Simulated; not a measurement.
**Si2H3OF3: molecular dynamics (part 1 of 2)**

Si2H3OF3, computed with RKS PBE/STO-3G.

One setting was made poor on purpose. It belongs to a series of runs on one base structure; here: dynamics from the last frame of an earlier run. Figures and captions count atoms from 1; the log counts them from 0 in places.

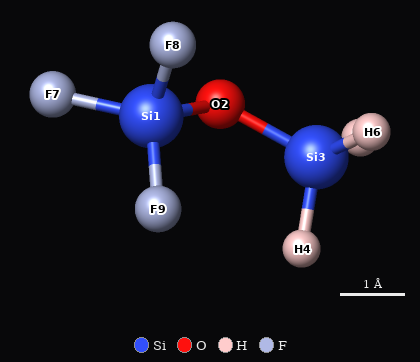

*The structure as given in the input (ball-and-stick view, seen at a tilt; atoms are numbered from 1 in the order of the input).*

Input file:
```yaml
crystal:
  periodic: [false, false, false]
  atoms:
    - { symbol: Si, position_ang: [0.001712, 0.014013, 0.048757] }
    - { symbol: O, position_ang: [0.094269, -0.060742, 1.761623] }
    - { symbol: Si, position_ang: [-1.316579, -0.64218, 2.591566] }
    - { symbol: H, position_ang: [-1.608526, -2.013004, 2.171433] }
    - { symbol: H, position_ang: [-0.914834, -0.643695, 4.041354] }
    - { symbol: H, position_ang: [-2.505914, 0.150842, 2.46376] }
    - { symbol: F, position_ang: [1.5103, 0.02563, -0.632068] }
    - { symbol: F, position_ang: [-0.635836, 1.446586, -0.379493] }
    - { symbol: F, position_ang: [-0.932194, -1.158724, -0.587498] }
basis:
  gaussian: { orbitals: STO-3G }
hamiltonian:
  xc: pbe
md:
  timestep: 3.0
  n_steps: 40
  ensemble: nve
  temperature: 300.0
  initial_velocities: maxwell_boltzmann
  seed: 359766
```

Command:
```bash
dft run input.yaml --threads 1 --pin off --max-ram 2048MiB --backend cpu --events-out ev --progress --plain --runs-dir out
```

Output:
```
Engine: dft, aarch64-unknown-linux-gnu
Functional definition: PBE
  parameter kappa = 0.804
  parameter beta = 0.06672455060314922
  exchange = pbe_x(kappa = kappa, mu = beta*pi^2/3)
  correlation = pbe_c(beta = beta)
579 factors; integrals over basis functions are off by at most 8.2e-6 eV
mean field evaluation 1: about -25650.7471 eV, gradient 3.8e1 eV
mean field evaluation 2: about -25644.5270 eV, gradient 6.1e1 eV
mean field evaluation 4: about -25655.7947 eV, gradient 3.3e0 eV
mean field evaluation 8: about -25655.7910 eV, gradient 7.7e-2 eV
mean field -25655.79098835 eV, -942.8329287020 hartree, gradient 4.4e-5 eV, S^2 0.000000; 0 other end points of the search recorded, 0 dependent functions left out
the calculation of the forces begins
reference -25655.79100661 eV, -942.8329293731 hartree; 33, 33 occupied and 8, 8 virtual orbitals, 579 factors
md step     0: t =     0.00 fs  T =   300.0 K  F+E_penalty+E_count = -25655.79098835 eV  E_kin = 0.271446 eV  conserved = -25655.51954235 eV  (23 SCF iters)
these checks for a lower state are left out or cut short: starts, cluster_reference, orbital_swaps, neighbouring_geometries, increment
579 factors; integrals over basis functions are off by at most 8.0e-6 eV
mean field evaluation 16: about -25655.7040 eV, gradient 2.9e0 eV
mean field -25655.70215653 eV, -942.8296641930 hartree, gradient 8.5e-6 eV, S^2 0.000000; 0 other end points of the search recorded, 0 dependent functions left out
[... from here on the field's lines of each further geometry are left out, up to the last ...]
md step     1: t =     3.00 fs  T =   245.3 K  F+E_penalty+E_count = -25655.70215653 eV  E_kin = 0.221918 eV  conserved = -25655.48023845 eV  (25 SCF iters)
md step     2: t =     6.00 fs  T =   228.6 K  F+E_penalty+E_count = -25655.73736580 eV  E_kin = 0.206850 eV  conserved = -25655.53051561 eV  (26 SCF iters)
md step     3: t =     9.00 fs  T =   137.8 K  F+E_penalty+E_count = -25655.61031116 eV  E_kin = 0.124707 eV  conserved = -25655.48560461 eV  (26 SCF iters)
md step     4: t =    12.00 fs  T =   205.3 K  F+E_penalty+E_count = -25655.71517605 eV  E_kin = 0.185770 eV  conserved = -25655.52940602 eV  (25 SCF iters)
md step     5: t =    15.00 fs  T =   193.5 K  F+E_penalty+E_count = -25655.64868598 eV  E_kin = 0.175117 eV  conserved = -25655.47356883 eV  (26 SCF iters)
md step     6: t =    18.00 fs  T =   260.9 K  F+E_penalty+E_count = -25655.76815084 eV  E_kin = 0.236074 eV  conserved = -25655.53207722 eV  (27 SCF iters)
md step     7: t =    21.00 fs  T =   178.9 K  F+E_penalty+E_count = -25655.65283752 eV  E_kin = 0.161829 eV  conserved = -25655.49100849 eV  (27 SCF iters)
md step     8: t =    24.00 fs  T =   183.3 K  F+E_penalty+E_count = -25655.70368616 eV  E_kin = 0.165891 eV  conserved = -25655.53779548 eV  (27 SCF iters)
md step     9: t =    27.00 fs  T =   112.9 K  F+E_penalty+E_count = -25655.56974680 eV  E_kin = 0.102168 eV  conserved = -25655.46757919 eV  (28 SCF iters)
md step    10: t =    30.00 fs  T =   193.5 K  F+E_penalty+E_count = -25655.68111389 eV  E_kin = 0.175077 eV  conserved = -25655.50603717 eV  (28 SCF iters)
md step    11: t =    33.00 fs  T =   200.3 K  F+E_penalty+E_count = -25655.66117797 eV  E_kin = 0.181193 eV  conserved = -25655.47998486 eV  (28 SCF iters)
md step    12: t =    36.00 fs  T =   261.5 K  F+E_penalty+E_count = -25655.76887579 eV  E_kin = 0.236596 eV  conserved = -25655.53227983 eV  (27 SCF iters)
md step    13: t =    39.00 fs  T =   182.7 K  F+E_penalty+E_count = -25655.63763555 eV  E_kin = 0.165270 eV  conserved = -25655.47236568 eV  (24 SCF iters)
md step    14: t =    42.00 fs  T =   170.0 K  F+E_penalty+E_count = -25655.63659684 eV  E_kin = 0.153814 eV  conserved = -25655.48278263 eV  (27 SCF iters)
md step    15: t =    45.00 fs  T =   129.1 K  F+E_penalty+E_count = -25655.57645789 eV  E_kin = 0.116785 eV  conserved = -25655.45967267 eV  (27 SCF iters)
md step    16: t =    48.00 fs  T =   209.4 K  F+E_penalty+E_count = -25655.70096966 eV  E_kin = 0.189424 eV  conserved = -25655.51154528 eV  (28 SCF iters)
md step    17: t =    51.00 fs  T =   232.3 K  F+E_penalty+E_count = -25655.68891000 eV  E_kin = 0.210197 eV  conserved = -25655.47871303 eV  (24 SCF iters)
md step    18: t =    54.00 fs  T =   267.7 K  F+E_penalty+E_count = -25655.71720708 eV  E_kin = 0.242189 eV  conserved = -25655.47501812 eV  (27 SCF iters)
md step    19: t =    57.00 fs  T =   224.8 K  F+E_penalty+E_count = -25655.66563136 eV  E_kin = 0.203447 eV  conserved = -25655.46218459 eV  (28 SCF iters)
md step    20: t =    60.00 fs  T =   188.4 K  F+E_penalty+E_count = -25655.66053268 eV  E_kin = 0.170505 eV  conserved = -25655.49002738 eV  (28 SCF iters)
md step    21: t =    63.00 fs  T =   157.6 K  F+E_penalty+E_count = -25655.63386823 eV  E_kin = 0.142599 eV  conserved = -25655.49126953 eV  (26 SCF iters)
md step    22: t =    66.00 fs  T =   179.4 K  F+E_penalty+E_count = -25655.63905250 eV  E_kin = 0.162297 eV  conserved = -25655.47675594 eV  (24 SCF iters)
md step    23: t =    69.00 fs  T =   225.6 K  F+E_penalty+E_count = -25655.68371046 eV  E_kin = 0.204088 eV  conserved = -25655.47962221 eV  (24 SCF iters)
md step    24: t =    72.00 fs  T =   241.8 K  F+E_penalty+E_count = -25655.70635235 eV  E_kin = 0.218803 eV  conserved = -25655.48754916 eV  (28 SCF iters)
md step    25: t =    75.00 fs  T =   224.0 K  F+E_penalty+E_count = -25655.70366239 eV  E_kin = 0.202676 eV  conserved = -25655.50098613 eV  (28 SCF iters)
md step    26: t =    78.00 fs  T =   166.3 K  F+E_penalty+E_count = -25655.63440934 eV  E_kin = 0.150449 eV  conserved = -25655.48396039 eV  (28 SCF iters)
md step    27: t =    81.00 fs  T =   149.8 K  F+E_penalty+E_count = -25655.62461980 eV  E_kin = 0.135554 eV  conserved = -25655.48906610 eV  (28 SCF iters)
md step    28: t =    84.00 fs  T =   171.9 K  F+E_penalty+E_count = -25655.63794340 eV  E_kin = 0.155580 eV  conserved = -25655.48236377 eV  (28 SCF iters)
md step    29: t =    87.00 fs  T =   238.5 K  F+E_penalty+E_count = -25655.70723793 eV  E_kin = 0.215829 eV  conserved = -25655.49140923 eV  (27 SCF iters)
md step    30: t =    90.00 fs  T =   264.0 K  F+E_penalty+E_count = -25655.72315417 eV  E_kin = 0.238873 eV  conserved = -25655.48428154 eV  (26 SCF iters)
md step    31: t =    93.00 fs  T =   231.5 K  F+E_penalty+E_count = -25655.70080244 eV  E_kin = 0.209456 eV  conserved = -25655.49134642 eV  (27 SCF iters)
md step    32: t =    96.00 fs  T =   165.9 K  F+E_penalty+E_count = -25655.63602502 eV  E_kin = 0.150148 eV  conserved = -25655.48587750 eV  (27 SCF iters)
md step    33: t =    99.00 fs  T =   138.3 K  F+E_penalty+E_count = -25655.58917245 eV  E_kin = 0.125094 eV  conserved = -25655.46407891 eV  (26 SCF iters)
md step    34: t =   102.00 fs  T =   194.0 K  F+E_penalty+E_count = -25655.64129557 eV  E_kin = 0.175496 eV  conserved = -25655.46579955 eV  (27 SCF iters)
md step    35: t =   105.00 fs  T =   248.2 K  F+E_penalty+E_count = -25655.69385163 eV  E_kin = 0.224554 eV  conserved = -25655.46929768 eV  (24 SCF iters)
md step    36: t =   108.00 fs  T =   280.6 K  F+E_penalty+E_count = -25655.75276240 eV  E_kin = 0.253907 eV  conserved = -25655.49885493 eV  (26 SCF iters)
md step    37: t =   111.00 fs  T =   204.5 K  F+E_penalty+E_count = -25655.64129889 eV  E_kin = 0.185012 eV  conserved = -25655.45628725 eV  (27 SCF iters)
md step    38: t =   114.00 fs  T =   158.4 K  F+E_penalty+E_count = -25655.59449129 eV  E_kin = 0.143320 eV  conserved = -25655.45117099 eV  (27 SCF iters)
md step    39: t =   117.00 fs  T =   132.9 K  F+E_penalty+E_count = -25655.55835643 eV  E_kin = 0.120284 eV  conserved = -25655.43807217 eV  (26 SCF iters)
the calculation of the forces begins
reference -25655.70132145 eV, -942.8296335043 hartree; 33, 33 occupied and 8, 8 virtual orbitals, 579 factors
579 factors; integrals over basis functions are off by at most 7.8e-6 eV
mean field -25655.70130367 eV, -942.8296328509 hartree, gradient 1.0e-5 eV, S^2 0.000000; 1 other end points of the search recorded, 0 dependent functions left out
the calculation of the forces begins
reference -25655.70132145 eV, -942.8296335043 hartree; 33, 33 occupied and 8, 8 virtual orbitals, 579 factors
md step    40: t =   120.00 fs  T =   230.1 K  F+E_penalty+E_count = -25655.70130367 eV  E_kin = 0.208202 eV  conserved = -25655.49310134 eV  (24 SCF iters)
```

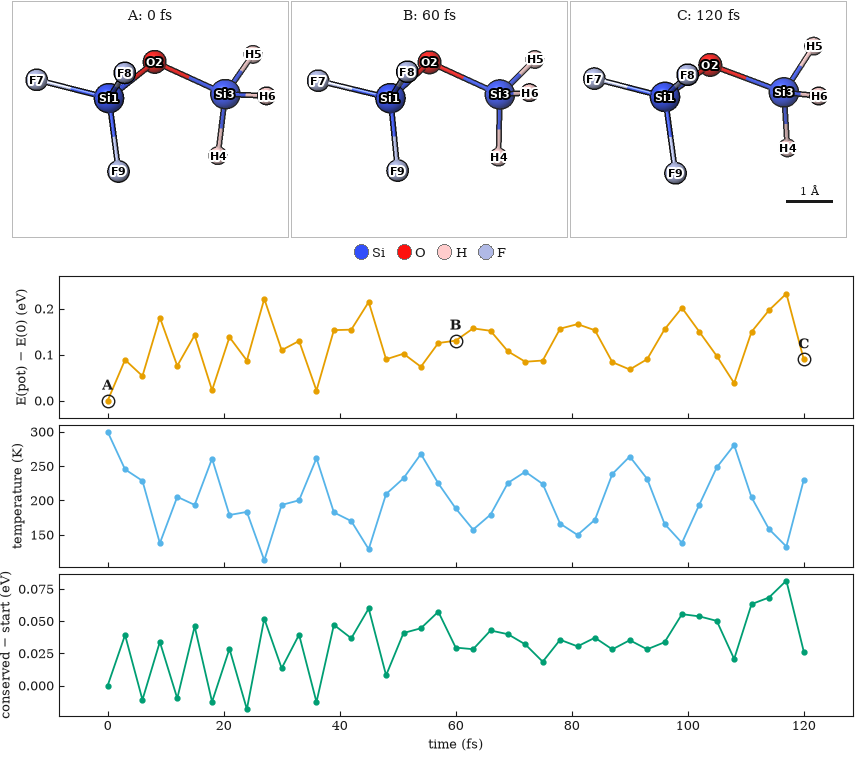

*Frames of the molecular dynamics (ball-and-stick, seen at a tilt) above the curves, on which the letters mark them.*

The trajectory kept here has 41 frames over 120 fs. The temperature starts at 300 K, ranges from 113 to 300 K and averages 200 K over the second half. The potential energy ends 0.090 eV above its first value. The conserved quantity stays within 0.1 eV. After an unweighted best fit of the last frame on the first, the root-mean-square displacement is 0.15 Å, and H4 has moved furthest (0.25 Å).

```
Total energy: -25655.70132145 eV, -942.8296335043 hartree
Atom 0 at     0.043037     0.038234     0.027460 Å, force    -1.582234    -1.893519     0.186105 eV/Å
Atom 1 at     0.117458    -0.140763     1.720295 Å, force    -0.231940    -0.307676     0.344599 eV/Å
Atom 2 at    -1.315797    -0.603881     2.605836 Å, force     1.558391     0.966343    -0.472197 eV/Å
Atom 3 at    -1.649615    -1.980816     2.515230 Å, force    -0.239370    -1.045117    -0.233911 eV/Å
Atom 4 at    -1.008890    -0.301212     3.971193 Å, force     0.288915    -0.019780     0.621341 eV/Å
Atom 5 at    -2.453193     0.200472     2.319478 Å, force    -0.878244     0.439642    -0.499907 eV/Å
Atom 6 at     1.552784     0.007671    -0.590089 Å, force     0.272126     0.037919    -0.060008 eV/Å
Atom 7 at    -0.731950     1.414817    -0.318697 Å, force    -0.187392     1.024847    -0.352705 eV/Å
Atom 8 at    -0.955965    -1.156544    -0.651945 Å, force     0.999748     0.797341     0.466683 eV/Å
Dipole moment:    -0.040090    -0.033811     0.001606 e Å
```

Trajectory as extended XYZ (Å, eV, eV/Å), 41 frames, from step=0 to step=40:
```
9
Properties=species:S:1:pos:R:3:forces:R:3 step=0 time_fs=0.0 energy=-25655.79099 temperature=300.0
Si    0.0017    0.0140    0.0488    0.6812   0.3307   0.4855
O     0.0943   -0.0607    1.7616   -0.2062  -0.0733  -0.1245
Si   -1.3166   -0.6422    2.5916    1.4719  -0.4951   0.9274
H    -1.6085   -2.0130    2.1714   -0.1512   0.0108   0.0708
H    -0.9148   -0.6437    4.0414   -0.3195  -0.0162  -1.0229
H    -2.5059    0.1508    2.4638   -0.5232   0.4435  -0.2292
F     1.5103    0.0256   -0.6321   -0.2868  -0.2577   0.3541
F    -0.6358    1.4466   -0.3795   -0.3845   0.6136  -0.2044
F    -0.9322   -1.1587   -0.5875   -0.2817  -0.5563  -0.2568
9
Properties=species:S:1:pos:R:3:forces:R:3 step=1 time_fs=3.0 energy=-25655.70216 temperature=245.3
Si    0.0146    0.0392    0.0463   -0.1168  -1.4029   0.5619
O     0.0910   -0.0711    1.7587   -0.0526   0.0093  -0.1114
Si   -1.3209   -0.6445    2.6001    1.2370   0.1697  -2.2494
H    -1.6258   -1.9700    2.1718   -0.3311  -0.8928  -0.1491
H    -0.9357   -0.6630    3.9276    0.4200   0.0377   2.0521
H    -2.4792    0.1515    2.3964   -0.8682   0.6848  -0.0738
F     1.5116    0.0174   -0.6383   -0.0489  -0.1417   0.2588
F    -0.6416    1.4433   -0.3760   -0.5868   1.2432  -0.4012
F    -0.9369   -1.1736   -0.5817    0.3474   0.2927   0.1120
9
Properties=species:S:1:pos:R:3:forces:R:3 step=2 time_fs=6.0 energy=-25655.73737 temperature=228.6
Si    0.0271    0.0600    0.0455   -0.8426  -2.5340   0.4855
O     0.0874   -0.0815    1.7551    0.0586   0.0306  -0.0060
Si   -1.3214   -0.6463    2.6017   -0.1522   0.2876  -1.4442
H    -1.6716   -2.0040    2.1594   -0.0163   0.1041   0.1916
H    -0.9205   -0.6790    3.9907   -0.1119   0.1250   0.2881
H    -2.5273    0.2111    2.3227    0.7209  -0.4258   0.4122
F     1.5127    0.0085   -0.6433    0.1719  -0.0468   0.1772
F    -0.6501    1.4458   -0.3743   -0.6469   1.5177  -0.4765
F    -0.9400   -1.1871   -0.5753    0.8185   0.9416   0.3721
9
Properties=species:S:1:pos:R:3:forces:R:3 step=3 time_fs=9.0 energy=-25655.61031 temperature=137.8
Si    0.0370    0.0730    0.0463   -1.4305  -2.8294   0.3111
O     0.0841   -0.0916    1.7515    0.1847   0.0329   0.0824
Si   -1.3224   -0.6473    2.5988   -0.1020  -0.2091   0.0535
H    -1.7188   -2.0290    2.1635    0.2399   0.7072   0.3591
H    -0.9148   -0.6843    4.0786   -0.5637   0.1913  -1.5540
H    -2.5133    0.2341    2.2845    0.8031  -0.5212   0.5279
F     1.5146   -0.0006   -0.6476    0.2966   0.0238   0.1343
F    -0.6616    1.4552   -0.3747   -0.4906   1.3076  -0.4055
F    -0.9394   -1.1963   -0.5672    1.0625   1.2970   0.4911
9
Properties=species:S:1:pos:R:3:forces:R:3 step=4 time_fs=12.0 energy=-25655.71518 temperature=205.3
Si    0.0424    0.0773    0.0480   -1.7962  -2.3956   0.1117
O     0.0818   -0.1016    1.7484    0.3728   0.0414   0.0977
Si   -1.3237   -0.6488    2.5960    0.9891  -0.4017  -0.2518
H    -1.7454   -1.9930    2.1985    0.0783  -0.0412   0.0717
H    -0.9578   -0.6731    4.0326   -0.2111   0.1639  -0.5913
H    -2.4301    0.2121    2.2918   -0.6199   0.4965   0.1694
F     1.5179   -0.0095   -0.6512    0.2713   0.0748   0.1502
F    -0.6752    1.4705   -0.3771   -0.1576   0.7135  -0.2272
F    -0.9339   -1.1995   -0.5569    1.0734   1.3484   0.4696
9
Properties=species:S:1:pos:R:3:forces:R:3 step=5 time_fs=15.0 energy=-25655.64869 temperature=193.5
Si    0.0423    0.0741    0.0501   -1.7979  -1.4673  -0.1542
O     0.0815   -0.1114    1.7457    0.5043   0.0250   0.1234
Si   -1.3220   -0.6516    2.5925    0.5925   0.4028  -2.4652
H    -1.7652   -1.9606    2.2397   -0.1818  -0.8855  -0.2571
H    -1.0189   -0.6478    3.9356    0.5837   0.1104   2.1934
H    -2.4003    0.2330    2.3137   -0.8808   0.6320  -0.0108
F     1.5224   -0.0182   -0.6541    0.0759   0.1093   0.2394
F    -0.6896    1.4891   -0.3804    0.2350  -0.0425   0.0015
F    -0.9236   -1.1966   -0.5445    0.8691   1.1158   0.3296
9
Properties=species:S:1:pos:R:3:forces:R:3 step=6 time_fs=18.0 energy=-25655.76815 temperature=260.9
Si    0.0367    0.0664    0.0516   -1.3323  -0.2643  -0.4347
O     0.0840   -0.1210    1.7438    0.5034  -0.0071   0.1629
Si   -1.3184   -0.6532    2.5814   -0.8166   0.7621   0.0320
H    -1.8006   -2.0045    2.2587    0.1850   0.1406  -0.0783
H    -1.0297   -0.6130    4.0277    0.1368  -0.0134  -0.4818
H    -2.4464    0.3082    2.3346    0.5470  -0.6153   0.1213
F     1.5272   -0.0263   -0.6560   -0.2484   0.1317   0.3798
F    -0.7030    1.5076   -0.3838    0.5691  -0.7462   0.2182
F    -0.9092   -1.1886   -0.5305    0.4560   0.6119   0.0806
9
Properties=species:S:1:pos:R:3:forces:R:3 step=7 time_fs=21.0 energy=-25655.65284 temperature=178.9
Si    0.0269    0.0579    0.0519   -0.5150   0.9774  -0.4670
O     0.0892   -0.1307    1.7427    0.4736  -0.0024   0.1209
Si   -1.3174   -0.6524    2.5704   -1.0164   0.4023   1.4722
H    -1.8201   -2.0363    2.2710    0.4077   0.7722   0.0052
H    -1.0288   -0.5793    4.0782   -0.0321  -0.1709  -1.6745
H    -2.4453    0.3305    2.3660    0.6446  -0.7508  -0.0473
F     1.5309   -0.0339   -0.6561   -0.5947   0.1523   0.5138
F    -0.7137    1.5226   -0.3862    0.7761  -1.2480   0.3622
F    -0.8928   -1.1778   -0.5162   -0.1438  -0.1320  -0.2855
9
Properties=species:S:1:pos:R:3:forces:R:3 step=8 time_fs=24.0 energy=-25655.70369 temperature=183.3
Si    0.0156    0.0524    0.0507    0.4029   2.0064  -0.1831
O     0.0970   -0.1404    1.7423    0.4316   0.0451  -0.0125
Si   -1.3194   -0.6504    2.5639    0.2764   0.0322   0.3805
H    -1.8045   -2.0016    2.2838    0.0942   0.0077  -0.1720
H    -1.0306   -0.5604    3.9844    0.2925  -0.1752   0.0691
H    -2.3888    0.2881    2.3934   -0.6785   0.3545  -0.3840
F     1.5319   -0.0407   -0.6539   -0.8574   0.1796   0.5923
F    -0.7209    1.5319   -0.3869    0.8453  -1.4886   0.4142
F    -0.8770   -1.1676   -0.5032   -0.8069  -0.9616  -0.7046
9
Properties=species:S:1:pos:R:3:forces:R:3 step=9 time_fs=27.0 energy=-25655.56975 temperature=112.9
Si    0.0055    0.0532    0.0489    1.1107   2.5058   0.1493
O     0.1071   -0.1498    1.7418    0.3121   0.1146  -0.1481
Si   -1.3207   -0.6483    2.5586    0.4973   0.6412  -1.4632
H    -1.7808   -1.9662    2.2817   -0.2667  -0.9152  -0.3378
H    -1.0072   -0.5565    3.8967    0.6448  -0.0607   2.2099
H    -2.3906    0.2762    2.3876   -0.8388   0.5120  -0.3914
F     1.5290   -0.0467   -0.6489   -0.9685   0.2178   0.5964
F    -0.7242    1.5344   -0.3857    0.7945  -1.4628   0.3924
F    -0.8649   -1.1618   -0.4934   -1.2853  -1.5528  -1.0074
9
Properties=species:S:1:pos:R:3:forces:R:3 step=10 time_fs=30.0 energy=-25655.68111 temperature=193.5
Si   -0.0012    0.0616    0.0476    1.3527   2.1660   0.2989
O     0.1189   -0.1586    1.7406    0.1022   0.1858  -0.1813
Si   -1.3204   -0.6441    2.5487   -0.1927   0.7294   1.1568
H    -1.7801   -2.0096    2.2505    0.0977   0.1817  -0.0442
H    -0.9283   -0.5579    3.9993   -0.3518  -0.1933  -0.9918
H    -2.4648    0.3085    2.3481    0.6060  -0.5876  -0.0263
F     1.5216   -0.0517   -0.6412   -0.8906   0.2666   0.5207
F    -0.7239    1.5302   -0.3827    0.6327  -1.1625   0.3077
F    -0.8587   -1.1631   -0.4882   -1.3562  -1.5861  -1.0403
9
Properties=species:S:1:pos:R:3:forces:R:3 step=11 time_fs=33.0 energy=-25655.66118 temperature=200.3
Si   -0.0037    0.0768    0.0472    1.0729   0.9428   0.3872
O     0.1313   -0.1664    1.7383   -0.0791   0.2828  -0.1681
Si   -1.3206   -0.6378    2.5425   -0.0434  -0.0884   1.3416
H    -1.7709   -2.0374    2.2155    0.2887   0.8515   0.1784
H    -0.8797   -0.5759    4.0164   -0.7140  -0.1204  -1.5572
H    -2.4867    0.2901    2.3064    0.7520  -0.5646   0.1385
F     1.5102   -0.0555   -0.6312   -0.6036   0.3180   0.3580
F    -0.7207    1.5207   -0.3783    0.3559  -0.5786   0.1444
F    -0.8587   -1.1717   -0.4878   -1.0293  -1.0432  -0.8229
9
Properties=species:S:1:pos:R:3:forces:R:3 step=12 time_fs=36.0 energy=-25655.76888 temperature=261.5
Si   -0.0029    0.0949    0.0480    0.4896  -0.7632   0.5343
O     0.1433   -0.1727    1.7351   -0.1699   0.4095  -0.1525
Si   -1.3211   -0.6317    2.5404    0.9839  -0.5606  -0.8697
H    -1.7369   -1.9919    2.1959   -0.0123   0.0034   0.0405
H    -0.8926   -0.6043    3.8994   -0.1338   0.0544   0.9007
H    -2.4439    0.2231    2.2765   -0.4892   0.5155   0.0029
F     1.4960   -0.0579   -0.6195   -0.1381   0.3535   0.1208
F    -0.7158    1.5086   -0.3733   -0.0110   0.2062  -0.0832
F    -0.8634   -1.1850   -0.4911   -0.5192  -0.2188  -0.4938
```

The PBE/STO-3G dynamics run behind this (9 atoms in its input) needed 79 s of wall time on one thread of Arm Neoverse V2, with a peak memory of 0.093 GiB. The host was shared with other jobs. The program was a development build.
